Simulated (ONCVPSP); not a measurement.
# Pseudopotential generation, with input and output: Bi

Bismuth (Bi, Z = 83), core [Xe] 4f14, reference valence 5d10 6s2 6p3, valence charge 15. Level asked for: ONCV potential, PBEsol, scalar-relativistic, made with ONCVPSP 4.0.1.

**The input**
```
# ATOM AND REFERENCE CONFIGURATION
# atsym  z   nc   nv     iexc    psfile
  Bi 83.00   12    3  -116133      upf
#
#   n    l    f
    1    0    2.00
    2    0    2.00
    2    1    6.00
    3    0    2.00
    3    1    6.00
    3    2   10.00
    4    0    2.00
    4    1    6.00
    4    2   10.00
    4    3   14.00
    5    0    2.00
    5    1    6.00
    5    2   10.00
    6    0    2.00
    6    1    3.00
#
# PSEUDOPOTENTIAL AND OPTIMIZATION
# lmax
    2
#
#   l,   rc,      ep,       ncon, nbas, qcut
    0    1.90    0.00    4    7    4.20
    1    2.20    0.00    3    6    4.50
    2    2.00    0.00    4    9    6.50
#
# LOCAL POTENTIAL
# lloc, lpopt,  rc(5),   dvloc0
    4    5    1.80    3.00
#
# VANDERBILT-KLEINMAN-BYLANDER PROJECTORs
# l, nproj, debl
    0    2    0.80
    1    2    1.20
    2    2    2.10
#
# MODEL CORE CHARGE
# icmod, fcfact, rcfact
    3    1.75    1.55
#
# LOG DERIVATIVE ANALYSIS
# epsh1, epsh2, depsh
   -2.00    5.00    0.02
#
# OUTPUT GRID
# rlmax, drl
    6.00    0.01
#
# TEST CONFIGURATIONS
# ncnf
    4
# nvcnf
#   n    l    f
    3
    5    2   10.00
    6    0    2.00
    6    1    2.00
#
    3
    5    2   10.00
    6    0    2.00
    6    1    1.00
#
    3
    5    2   10.00
    6    0    2.00
    6    1    0.00
#
    3
    5    2    9.00
    6    0    2.00
    6    1    3.00
#
```

Run as:
```bash
oncvpsp.x < Bi.dat > Bi.out
```

**The program's output (extracts)**
```
ONCVPSP  (Optimized Norm-Conservinng Vanderbilt PSeudopotential)
scalar-relativistic version 4.0.1

#   n    l    f        energy (Ha)
    1    0    2.00    -3.3316169E+03
    2    0    2.00    -5.9860588E+02
    2    1    6.00    -5.1199663E+02
    3    0    2.00    -1.4448936E+02
    3    1    6.00    -1.1975415E+02
    3    2   10.00    -9.4935187E+01
    4    0    2.00    -3.3150641E+01
    4    1    6.00    -2.5047887E+01
    4    2   10.00    -1.5797426E+01
    4    3   14.00    -5.6091664E+00
    5    0    2.00    -5.7992959E+00
    5    1    6.00    -3.5214776E+00
    5    2   10.00    -9.9446103E-01
    6    0    2.00    -5.3415913E-01
    6    1    3.00    -1.6895582E-01

Reference configufation results
  iterations    22
  all-electron total energy (Ha)   -2.15250694D+04

Begin loop to  construct optimized pseudo wave functions
and semi-local pseudopoentials for all angular momenta

   Wellstate for l =  0  n =  7
     eigenvalue =   0.2658
     asymptotic potential =   0.7658
     half-point radius =  5.3818

Calculating optimized projector #   1

 for l=   0

    Fraction of norm inside rc  0.391259
    Optimizing pswf for qcut=   4.20 a_B^-1,  ecut=   8.82 Ha
    Residual kinetic energy error=  1.57D-04 Ha
 ERROR pspot:  first pseudo wave function has node,          program will stop
 ERROR pspot: try changing psp parameters for this l
```

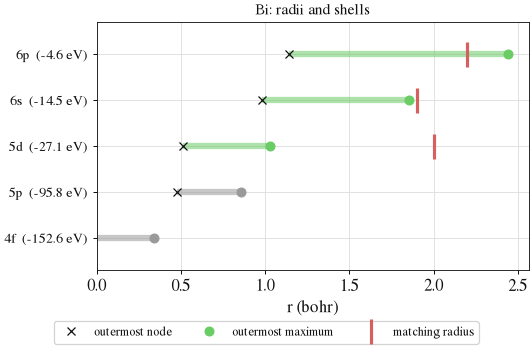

**Figure 1.** Outer shells of the all-electron reference atom: each bar runs from the outermost node (or the nucleus) to the outermost maximum of u(r); the tick is the radius chosen for the pseudo-wave. Shells without a tick have no pseudo-wave of their own. Levels, nodes and maxima are from ld1.x, scalar-relativistic.

- Radii against the shells: 5d: 2.00 bohr, outside the maximum; 6s: 1.90 bohr, outside the maximum; 6p: 2.20 bohr, between node and maximum.

**Outcome**

| quantity | value |
| --- | --- |
| outcome | ended with an error |
| hardware | 1 CPU thread, shared host |

**What went wrong**

The generator stopped with the message “ERROR pspot: first pseudo wave function has node, program will stop”. In words: the optimised pseudo-wave of the first projector has a node, so the radial equation cannot be inverted for a potential. It was at work on the s channel when it stopped.

Run time: the ONCVPSP run behind this lasted 0.23 s of wall time on one thread (processor not recorded).
